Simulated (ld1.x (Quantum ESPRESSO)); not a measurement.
# Sulfur: generating and testing a TM potential

Do these settings give a usable potential? It is generated, then checked for transferability, scattering, ghosts and hardness.

The numbers are computed with ld1.x (Quantum ESPRESSO) 7.5 (PBE, scalar-relativistic, spin-unpolarised reference atom).

## Step 1: The design

Typed settings, in words:

```
element                 : sulfur (S, Z = 16)
type                    : norm-conserving Troullier–Martins (Kleinman–Bylander form)
frozen core             : [Ne]
valence charge          : 6
reference configuration : 3s2 3p4
partial waves           : 3s (bound): rc 1.20 bohr; 3p (bound): rc 1.10 bohr; 3d channel at -0.15 Ry: rc 1.15 bohr
local potential         : all-electron potential smoothed inside 1.00 bohr (lloc = -1)
core correction         : not asked for
```

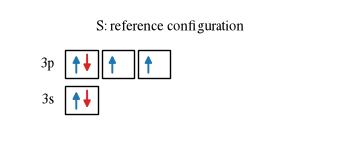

The outer shells as boxes. The arrows follow Hund's rule for the drawing; the calculation itself is spin-unpolarised.

An earlier all-electron run gives the scale for the radii.

All-electron outer shells of the reference configuration (PBE, scalar-relativistic, ld1.x):

```json
{"shell": "2s", "level (eV)": "-211.71", "outermost node (bohr)": "0.13", "outermost maximum (bohr)": "0.39"}
{"shell": "2p", "level (eV)": "-156.51", "outermost node (bohr)": "–", "outermost maximum (bohr)": "0.33"}
{"shell": "3s", "level (eV)": "-17.26", "outermost node (bohr)": "0.60", "outermost maximum (bohr)": "1.40"}
{"shell": "3p", "level (eV)": "-7.01", "outermost node (bohr)": "0.58", "outermost maximum (bohr)": "1.61"}
```

## Step 2: Generation

File S.in:

```
 &input
   title='S', zed=16., rel=1, dft='PBE', iswitch=3,
   config='[Ne] 3s2 3p4 3d-2',
   nld=3, rlderiv=1.30, eminld=-3.0, emaxld=5.0, deld=0.02
 /
 &inputp
   pseudotype=2, tm=.true., lloc=-1, rcloc=1.00,
   nlcc=.false.,
   file_pseudopw='S.UPF', file_wfcaegen='ae.wfc', file_wfcncgen='nc.wfc', file_beta='beta', file_chi='chi'
 /
3
3S  1  0   2.00   0.00  1.20  1.20  0.0
3P  2  1   4.00   0.00  1.10  1.10  0.0
3D  3  2  -2.00  -0.15  1.15  1.15  0.0
 &test
   configts(1)='3s2 3p4'
 /
```

On the command line:

```sh
$ ld1.x < S.in > S.out
```

What the program wrote to S.out (without the banner and most projector matrices):

```text
     Program LD1 v.7.5
     --------------------------- All-electron run ----------------------------

     S
     scalar relativistic calculation

     atomic number is 16.00
     dft =PBE   lsd =0 sic =0 latt =0  beta=0.20 tr2=1.0E-14
     Exchange-correlation= PBE
                           (   1   4   3   4   0   0   0)
     mesh =1151 r(mesh) =  99.72449 a.u. xmin = -7.00 dx = 0.01250
     1 Ry =  13.60569312 eV, c = 137.03599908

     n l     nl                  e(Ry)          e(Ha)          e(eV)
     1 0     1S 1( 2.00)      -176.8331       -88.4165     -2405.9365
     2 0     2S 1( 2.00)       -15.5603        -7.7802      -211.7088
     2 1     2P 1( 6.00)       -11.5030        -5.7515      -156.5061
     3 0     3S 1( 2.00)        -1.2683        -0.6342       -17.2564
     3 1     3P 1( 4.00)        -0.5151        -0.2576        -7.0088

     final scf error:  6.2E-15 reached in  25 iterations

     Etot =    -798.093270 Ry,    -399.046635 Ha,  -10858.612115 eV

     Ekin =     801.127734 Ry,     400.563867 Ha,   10899.898095 eV
     Encl =   -1902.852675 Ry,    -951.426337 Ha,  -25889.629551 eV
     Eh   =     354.564312 Ry,     177.282156 Ha,    4824.093217 eV
     Exc  =     -50.932640 Ry,     -25.466320 Ha,    -692.973876 eV

     normalization and overlap integrals

     s(1S/1S) =  1.000000  <r> =   0.0969  <r2> =    0.0126  r(max) =   0.0633
     s(2S/2S) =  1.000000  <r> =   0.4790  <r2> =    0.2731  r(max) =   0.3877
     s(2P/2P) =  1.000000  <r> =   0.4425  <r2> =    0.2449  r(max) =   0.3254
     s(3S/3S) =  1.000000  <r> =   1.6944  <r2> =    3.3424  r(max) =   1.4048
     s(3P/3P) =  1.000000  <r> =   2.0716  <r2> =    5.1763  r(max) =   1.6119

     ------------------------ End of All-electron run ------------------------

     --------------------- Generating NC pseudopotential ---------------------

      Generating local potential from pseudized AE potential:
      Matching radius rcloc =   1.0000

      Local pseudo, rcloc= 1.002 Estimated cut-off energy=    23.55 Ry

      Wfc   3S  rcut= 1.194  Using Troullier-Martins method

      Wfc   3P  rcut= 1.108  Using Troullier-Martins method

      Wfc   3D  rcut= 1.136  Using Troullier-Martins method

     ------------------- End of pseudopotential generation -------------------

     [... the all-electron block is printed once more ...]


     Computing logarithmic derivative in   1.29522
     Computing logarithmic derivative in   1.29522
     Computing the partial wave expansion
     R is outside the sphere for l=    0 j= 0.00
     R is outside the sphere for l=    1 j= 0.00
     R is outside the sphere for l=    2 j= 0.00

     ---------------------- Testing the pseudopotential ----------------------

     S
     scalar relativistic calculation

     atomic number is 16.00   valence charge is  6.00
     dft =PBE   lsd =0 sic =0 latt =0  beta=0.20 tr2=1.0E-14
     mesh =1151 r(mesh) =  99.72449 xmin = -7.00 dx = 0.01250

     n l     nl             e AE (Ry)        e PS (Ry)    De AE-PS (Ry)
     1 0     3S   1( 2.00)       -1.26832       -1.26833        0.00000
     2 1     3P   1( 4.00)       -0.51514       -0.51511       -0.00002

     eps = 4.7E-15  iter =  8

     Etot =    -798.093270 Ry,    -399.046635 Ha,  -10858.612115 eV
     Etotps =   -20.160860 Ry,     -10.080430 Ha,    -274.302478 eV

     Ekin =       7.538875 Ry,       3.769437 Ha,     102.571614 eV
     Encl =     -44.912162 Ry,     -22.456081 Ha,    -611.061098 eV
     Ehrt =      16.785951 Ry,       8.392976 Ha,     228.384502 eV
     Ecxc =      -4.157396 Ry,      -2.078698 Ha,     -56.564258 eV
     Epseu=       4.583872 Ry,       2.291936 Ha,      62.366762 eV

     ---------------------- End of pseudopotential test ----------------------
```

Wall time 1.1 s (1 thread of Neoverse-V1, shared host). This counts the later configuration tests of the new file too.

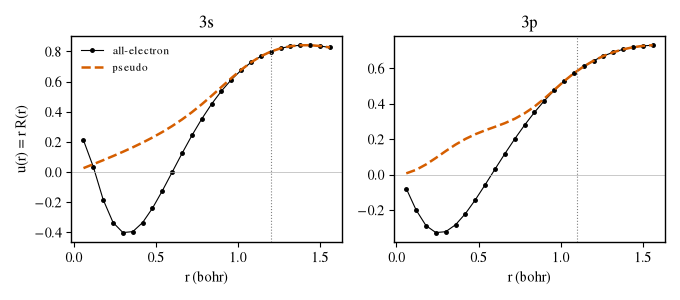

All-electron and pseudo partial waves (3s, 3p), with the matching radii dotted. The curves join 26 sampled radii.

## Step 3: Testing the new file in other configurations

File S.test.in:

```
 &input
   title='S', zed=16., rel=1, dft='PBE', iswitch=2,
   config='[Ne] 3s2 3p4 3d-2'
 /
 &test
   file_pseudo='S.UPF', nconf=8,
   configts(1)='3s2 3p4',
   configts(2)='3s2 3p3',
   configts(3)='3s2 3p2',
   configts(4)='3s2 3p1',
   configts(5)='3s2 3p3.5',
   configts(6)='3s0 3p6',
   configts(7)='3s1 3p5',
   configts(8)='3s1 3p4'
 /
```

On the command line:

```sh
$ ld1.x < S.test.in > S.test.out
```

S.test.out, the pseudopotential blocks:

```text
     ---------------------- Testing the pseudopotential ----------------------

     S
     scalar relativistic calculation

     atomic number is 16.00   valence charge is  6.00
     dft =PBE   lsd =0 sic =0 latt =0  beta=0.20 tr2=1.0E-14
     mesh =1151 r(mesh) =  99.72449 xmin = -7.00 dx = 0.01250

     n l     nl             e AE (Ry)        e PS (Ry)    De AE-PS (Ry)
     1 0     3S   1( 2.00)       -1.26832       -1.26833        0.00000
     2 1     3P   1( 4.00)       -0.51514       -0.51511       -0.00002

     eps = 4.7E-15  iter =  8

     Etot =    -798.093271 Ry,    -399.046635 Ha,  -10858.612127 eV
     Etotps =   -20.160860 Ry,     -10.080430 Ha,    -274.302481 eV

     Ekin =       7.538874 Ry,       3.769437 Ha,     102.571611 eV
     Encl =     -44.912162 Ry,     -22.456081 Ha,    -611.061098 eV
     Ehrt =      16.785951 Ry,       8.392976 Ha,     228.384502 eV
     Ecxc =      -4.157396 Ry,      -2.078698 Ha,     -56.564258 eV
     Epseu=       4.583872 Ry,       2.291936 Ha,      62.366762 eV

     ---------------------- End of pseudopotential test ----------------------

     ---------------------- Testing the pseudopotential ----------------------

     S
     scalar relativistic calculation

     atomic number is 16.00   valence charge is  6.00
     dft =PBE   lsd =0 sic =0 latt =0  beta=0.20 tr2=1.0E-14
     mesh =1151 r(mesh) =  99.72449 xmin = -7.00 dx = 0.01250

     n l     nl             e AE (Ry)        e PS (Ry)    De AE-PS (Ry)
     1 0     3S   1( 2.00)       -2.03078       -2.02880       -0.00197
     2 1     3P   1( 3.00)       -1.23448       -1.23300       -0.00148

     eps = 5.1E-15  iter = 22

     Etot =    -797.228269 Ry,    -398.614134 Ha,  -10846.843171 eV
     Etotps =   -19.296388 Ry,      -9.648194 Ha,    -262.540736 eV
     dEtot_ae =       0.865002 Ry
     dEtot_ps =       0.864472 Ry,   Delta E=       0.000530 Ry

     Ekin =       6.864435 Ry,       3.432218 Ha,      93.395397 eV
     Encl =     -39.877231 Ry,     -19.938616 Ha,    -542.557371 eV
     Ehrt =      12.575381 Ry,       6.287690 Ha,     171.096773 eV
     Ecxc =      -3.537391 Ry,      -1.768696 Ha,     -48.128659 eV
     Epseu=       4.678418 Ry,       2.339209 Ha,      63.653124 eV

     ---------------------- End of pseudopotential test ----------------------

     ---------------------- Testing the pseudopotential ----------------------

     S
     scalar relativistic calculation

     atomic number is 16.00   valence charge is  6.00
     dft =PBE   lsd =0 sic =0 latt =0  beta=0.20 tr2=1.0E-14
     mesh =1151 r(mesh) =  99.72449 xmin = -7.00 dx = 0.01250

     n l     nl             e AE (Ry)        e PS (Ry)    De AE-PS (Ry)
     1 0     3S   1( 2.00)       -2.89551       -2.88887       -0.00663  !
     2 1     3P   1( 2.00)       -2.05644       -2.05023       -0.00620  !

     eps = 8.4E-15  iter = 29

     Etot =    -795.590456 Ry,    -397.795228 Ha,  -10824.559602 eV
     Etotps =   -17.661901 Ry,      -8.830950 Ha,    -240.302402 eV
     dEtot_ae =       2.502814 Ry
     dEtot_ps =       2.498960 Ry,   Delta E=       0.003855 Ry

     Ekin =       5.744799 Ry,       2.872400 Ha,      78.161978 eV
     Encl =     -34.005232 Ry,     -17.002616 Ha,    -462.664752 eV
     Ehrt =       8.607971 Ry,       4.303985 Ha,     117.117410 eV
     Ecxc =      -2.829303 Ry,      -1.414651 Ha,     -38.494624 eV
     Epseu=       4.819864 Ry,       2.409932 Ha,      65.577586 eV

     ---------------------- End of pseudopotential test ----------------------

     ---------------------- Testing the pseudopotential ----------------------

     S
     scalar relativistic calculation

     atomic number is 16.00   valence charge is  6.00
     dft =PBE   lsd =0 sic =0 latt =0  beta=0.20 tr2=1.0E-14
     mesh =1151 r(mesh) =  99.72449 xmin = -7.00 dx = 0.01250

     n l     nl             e AE (Ry)        e PS (Ry)    De AE-PS (Ry)
     1 0     3S   1( 2.00)       -3.83970       -3.82257       -0.01714  !
     2 1     3P   1( 1.00)       -2.96012       -2.94157       -0.01855  !

     eps = 1.5E-15  iter = 17

     Etot =    -793.088429 Ry,    -396.544214 Ha,  -10790.517782 eV
     Etotps =   -15.170984 Ry,      -7.585492 Ha,    -206.411746 eV
     dEtot_ae =       5.004842 Ry
     dEtot_ps =       4.989877 Ry,   Delta E=       0.014965 Ry

     Ekin =       4.210185 Ry,       2.105092 Ha,      57.282484 eV
     Encl =     -27.604125 Ry,     -13.802063 Ha,    -375.573256 eV
     Ehrt =       5.186824 Ry,       2.593412 Ha,      70.570339 eV
     Ecxc =      -2.080679 Ry,      -1.040340 Ha,     -28.309081 eV
     Epseu=       5.116812 Ry,       2.558406 Ha,      69.617767 eV

     ---------------------- End of pseudopotential test ----------------------

     ---------------------- Testing the pseudopotential ----------------------

     S
     scalar relativistic calculation

     atomic number is 16.00   valence charge is  6.00
     dft =PBE   lsd =0 sic =0 latt =0  beta=0.20 tr2=1.0E-14
     mesh =1151 r(mesh) =  99.72449 xmin = -7.00 dx = 0.01250

     n l     nl             e AE (Ry)        e PS (Ry)    De AE-PS (Ry)
     1 0     3S   1( 2.00)       -1.63479       -1.63405       -0.00074
     2 1     3P   1( 3.50)       -0.86020       -0.85969       -0.00051

     eps = 3.5E-16  iter = 27

     Etot =    -797.750778 Ry,    -398.875389 Ha,  -10853.952278 eV
     Etotps =   -19.818461 Ry,      -9.909230 Ha,    -269.643897 eV
     dEtot_ae =       0.342493 Ry
     dEtot_ps =       0.342400 Ry,   Delta E=       0.000093 Ry

     Ekin =       7.256403 Ry,       3.628202 Ha,      98.728396 eV
     Encl =     -42.518209 Ry,     -21.259105 Ha,    -578.489707 eV
     Ehrt =      14.674464 Ry,       7.337232 Ha,     199.656250 eV
     Ecxc =      -3.861696 Ry,      -1.930848 Ha,     -52.541051 eV
     Epseu=       4.630577 Ry,       2.315289 Ha,      63.002215 eV

     ---------------------- End of pseudopotential test ----------------------

     ---------------------- Testing the pseudopotential ----------------------

     S
     scalar relativistic calculation

     atomic number is 16.00   valence charge is  6.00
     dft =PBE   lsd =0 sic =0 latt =0  beta=0.20 tr2=1.0E-14
     mesh =1151 r(mesh) =  99.72449 xmin = -7.00 dx = 0.01250

     n l     nl             e AE (Ry)        e PS (Ry)    De AE-PS (Ry)
     1 0     3S   1( 0.00)       -1.36416       -1.36246       -0.00171
     2 1     3P   1( 6.00)       -0.59357       -0.59285       -0.00072

     eps = 4.5E-16  iter = 11

     Etot =    -796.568914 Ry,    -398.284457 Ha,  -10837.872201 eV
     Etotps =   -18.637547 Ry,      -9.318774 Ha,    -253.576748 eV
     dEtot_ae =       1.524356 Ry
     dEtot_ps =       1.523313 Ry,   Delta E=       0.001043 Ry

     Ekin =       9.330247 Ry,       4.665123 Ha,     126.944477 eV
     Encl =     -43.775876 Ry,     -21.887938 Ha,    -595.601134 eV
     Ehrt =      16.266217 Ry,       8.133108 Ha,     221.313155 eV
     Ecxc =      -4.029635 Ry,      -2.014818 Ha,     -54.825984 eV
     Epseu=       3.571500 Ry,       1.785750 Ha,      48.592738 eV

     ---------------------- End of pseudopotential test ----------------------

     ---------------------- Testing the pseudopotential ----------------------

     S
     scalar relativistic calculation

     atomic number is 16.00   valence charge is  6.00
     dft =PBE   lsd =0 sic =0 latt =0  beta=0.20 tr2=1.0E-14
     mesh =1151 r(mesh) =  99.72449 xmin = -7.00 dx = 0.01250

     n l     nl             e AE (Ry)        e PS (Ry)    De AE-PS (Ry)
     1 0     3S   1( 1.00)       -1.31802       -1.31702       -0.00100
     2 1     3P   1( 5.00)       -0.55568       -0.55525       -0.00043

     eps = 3.5E-15  iter = 24

     Etot =    -797.335435 Ry,    -398.667718 Ha,  -10848.301246 eV
     Etotps =   -19.403297 Ry,      -9.701648 Ha,    -263.995303 eV
     dEtot_ae =       0.757836 Ry
     dEtot_ps =       0.757564 Ry,   Delta E=       0.000272 Ry

     Ekin =       8.403651 Ry,       4.201826 Ha,     114.337501 eV
     Encl =     -44.349139 Ry,     -22.174570 Ha,    -603.400781 eV
     Ehrt =      16.512821 Ry,       8.256410 Ha,     224.668370 eV
     Ecxc =      -4.088990 Ry,      -2.044495 Ha,     -55.633547 eV
     Epseu=       4.118361 Ry,       2.059180 Ha,      56.033154 eV

     ---------------------- End of pseudopotential test ----------------------

     ---------------------- Testing the pseudopotential ----------------------

     S
     scalar relativistic calculation

     atomic number is 16.00   valence charge is  6.00
     dft =PBE   lsd =0 sic =0 latt =0  beta=0.20 tr2=1.0E-14
     mesh =1151 r(mesh) =  99.72449 xmin = -7.00 dx = 0.01250

     n l     nl             e AE (Ry)        e PS (Ry)    De AE-PS (Ry)
     1 0     3S   1( 1.00)       -2.07941       -2.07655       -0.00287
     2 1     3P   1( 4.00)       -1.27665       -1.27474       -0.00191

     eps = 1.0E-14  iter = 21

     Etot =    -796.428698 Ry,    -398.214349 Ha,  -10835.964466 eV
     Etotps =   -18.497558 Ry,      -9.248779 Ha,    -251.672102 eV
     dEtot_ae =       1.664572 Ry
     dEtot_ps =       1.663302 Ry,   Delta E=       0.001270 Ry

     Ekin =       7.812359 Ry,       3.906179 Ha,     106.292559 eV
     Encl =     -39.307091 Ry,     -19.653545 Ha,    -534.800214 eV
     Ehrt =      12.338366 Ry,       6.169183 Ha,     167.872025 eV
     Ecxc =      -3.470002 Ry,      -1.735001 Ha,     -47.211777 eV
     Epseu=       4.128809 Ry,       2.064404 Ha,      56.175306 eV

     ---------------------- End of pseudopotential test ----------------------
```

Excitation and ionisation energies from 3s2 3p4, with the error of the potential.

| valence configuration | charge | ΔE all-electron (eV) | error AE − PS (meV) |
| --- | --- | --- | --- |
| 3s2 3p3 | +1 | 11.769 | +7.2 |
| 3s2 3p2 | +2 | 34.053 | +52 |
| 3s2 3p1 | +3 | 68.094 | +204 |
| 3s2 3p3.5 | +0.5 | 4.660 | +1.3 |
| 3s0 3p6 | 0 | 20.740 | +14 |
| 3s1 3p5 | 0 | 10.311 | +3.7 |
| 3s1 3p4 | +1 | 22.648 | +17 |

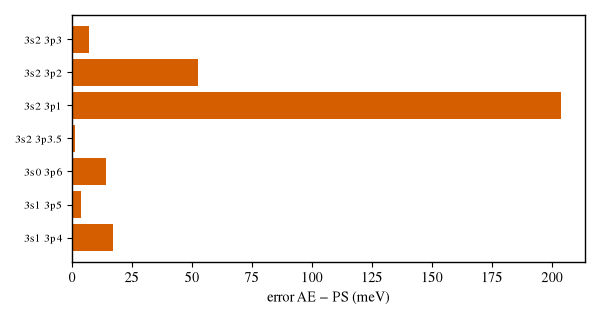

Error of the potential in each test configuration.

## Step 4: Does it scatter like the atom?

Taken from the files of the generation run. The phase is arctan(r·u′/u) with u = r·R, unwrapped, with energies in Ry. A pole is an energy at which the radial function vanishes at the test radius. The pseudo phase is shifted by a multiple of π to meet the all-electron one at the reference energy. Levels narrower than the energy grid can be missing from the poles. The last column is the largest difference on the grid between −1 and +1 Ry.

```tsv
channel	radius (bohr)	reference (Ry)	poles AE	poles PS	window around the reference with phases within 0.05 rad (Ry)	largest difference near zero (rad)
s	1.29	-1.27	none	0.41	below -0.4	2.541
p	1.29	-0.52	none	none	below 1.1	0.033
d	1.29	-0.15	none	none	the whole range	0.000
```

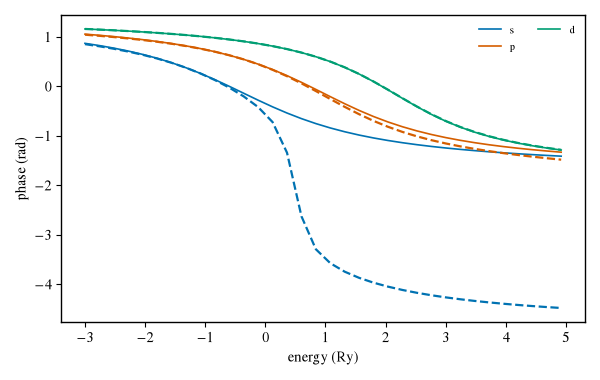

Phases by channel: all-electron solid, pseudo dashed.

## Step 5: Cutoff and ghost test in a Bessel basis

This step uses the generator's waves and projectors in a separate script. Basis: spherical Bessel functions vanishing at 20 bohr, q² up to the cutoff; potential fixed at the reference.

All-electron valence levels (Ry): 3s -1.2683, 3p -0.5151. The lowest levels of each channel (Ry) by cutoff; the last column sums, over occupied levels, occupation times the distance from the level at 400 Ry. A positive value at high cutoff is not a bound level.

```csv
cutoff (Ry),s #1,p #1,d #1,f #1,Σ f·Δε (mRy)
8,-1.1715,-0.4619,0.0706,0.1174,406.4
21,-1.2590,-0.4714,0.0704,0.1174,193.5
40,-1.2634,-0.4743,0.0703,0.1174,173.1
70,-1.2673,-0.5044,0.0702,0.1174,44.8
90,-1.2676,-0.5135,0.0702,0.1174,8.0
110,-1.2681,-0.5146,0.0702,0.1174,2.3
160,-1.2682,-0.5150,0.0702,0.1174,0.7
200,-1.2683,-0.5150,0.0702,0.1174,0.4
400,-1.2683,-0.5151,0.0702,0.1174,0.0
```

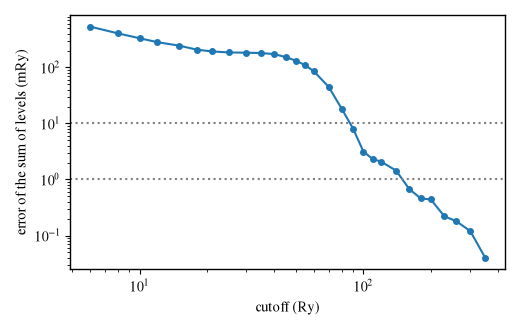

Occupation-weighted error of the valence levels against the cutoff; the dotted lines mark 10 and 1 mRy.

The sum stays within 10 mRy from 90 Ry and within 1 mRy from 160 Ry. The sum leaves out empty levels, which can need more. Ghost test: no level below the all-electron spectrum of its channel (s, p, d, f tested).

## Step 6: Outcome

| quantity | value |
| --- | --- |
| cutoffs for 10 and 1 mRy, occupied levels | 90 Ry and 160 Ry |
| bound ghosts | none found |
| largest test error (AE − PS) | +204 meV, for 3s2 3p1 |
| largest phase difference near zero energy, channels read | 2.541 rad |

In words: The worst unpolarised test, 3s2 3p1, is off by 204 meV on 68.1 eV; by total energies transferability rates as fair for so large an energy. That test lies far up in energy; among those under 40 eV, nearer to bonding, the largest error is 52 meV. The potential is hard: the looser tolerance needs 90 Ry. The slowest occupied level is 3p: taken alone it needs 100 Ry to come within 1 mRy, against 80 Ry for 3s. No bound ghost shows below the valence levels. Near zero energy the largest phase difference among the channels read is 2.54 rad, in the s channel. The pseudo curves have a pole with no partner nearby in the atom's: s at 0.41 Ry. At positive energy that is a spurious or a displaced resonance.
